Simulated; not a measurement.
Run report: BSiH3OF2, single-point calculation

The run: single-point calculation of BSiH3OF2. Method and program: PBE0/cc-pVDZ, RKS.

The geometry comes from this level: PBE0-D4/def2-TZVP.

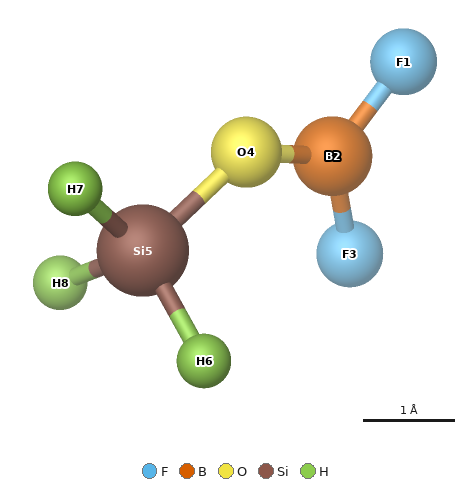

*The structure as given in the input (ball-and-stick view, seen at a tilt; atoms are numbered from 1 in the order of the input).*

### The input
```yaml
crystal:
  periodic: [false, false, false]
  atoms:
    - {symbol: F, position_ang: [1.644600, -1.936200, 1.091800]}
    - {symbol: B, position_ang: [0.585700, -1.261700, 0.687700]}
    - {symbol: F, position_ang: [-0.607700, -1.793900, 0.922400]}
    - {symbol: O, position_ang: [0.726600, -0.084400, 0.064800]}
    - {symbol: Si, position_ang: [-0.345100, 1.014900, -0.568200]}
    - {symbol: H, position_ang: [-1.234600, 1.517600, 0.506100]}
    - {symbol: H, position_ang: [0.469500, 2.116500, -1.124900]}
    - {symbol: H, position_ang: [-1.146900, 0.370000, -1.635500]}
basis:
  gaussian:
    orbitals: cc-pVDZ
magnetization:
  spin_polarized: false
accuracy: high
hamiltonian:
  xc: pbe0
output:
  orbitals: {seedname: orbitals}
```

Run as:
```bash
dft run in.yaml --threads 1 --pin off --max-ram 3480MiB --events-out events.jsonl --progress --plain --runs-dir runs
```

### What the program printed
```
Functional definition: PBE0
  name "PBE0"
  parameter a = 0.25
  parameter kappa = 0.804
  parameter beta = 0.06672455060314922
  exchange = (1 - a)*pbe_x(kappa = kappa, mu = beta*pi^2/3) + a*exact_x
  correlation = pbe_c(beta = beta)
2009 factors; integrals over basis functions are off by at most 3.9e-9 eV
mean field evaluation 1: about -16073.2632 eV, gradient 5.1e1 eV
mean field evaluation 2: about -16068.9302 eV, gradient 7.1e1 eV
mean field evaluation 4: about -16077.2505 eV, gradient 2.6e0 eV
mean field evaluation 8: about -16077.4342 eV, gradient 1.9e-1 eV
mean field evaluation 16: about -16077.4343 eV, gradient 1.3e-5 eV
mean field -16077.43425504 eV, -590.8348111964 hartree, gradient 2.1e-8 eV, S^2 0.000000; 0 other end points of the search recorded, 0 dependent functions left out
reference -16077.43425767 eV, -590.8348112932 hartree; 24, 24 occupied and 65, 65 virtual orbitals, 2009 factors
Total energy: -16077.43425767 eV, -590.8348112932 hartree
```

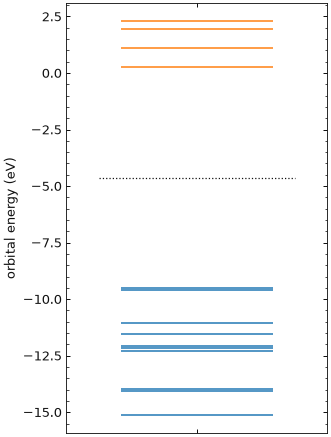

*Orbital energies near the frontier; the dotted line parts filled from empty levels, and levels within 0.02 eV of each other stand side by side.*

Highest filled −9.52 eV, lowest empty 0.28 eV, 9.80 eV apart.

### Results in brief

| quantity | value |
| --- | --- |
| outcome | converged |
| total energy | −590.834811 hartree |
| basis functions | 89 |
| SCF solution under orbital rotations | stable |
| HOMO | −9.52 eV |
| LUMO | 0.28 eV |
| hardware | 1 thread of Arm Neoverse V2, 128 GiB of memory available, shared host |
| wall time | 9 s |
| peak memory | 0.3 GiB |
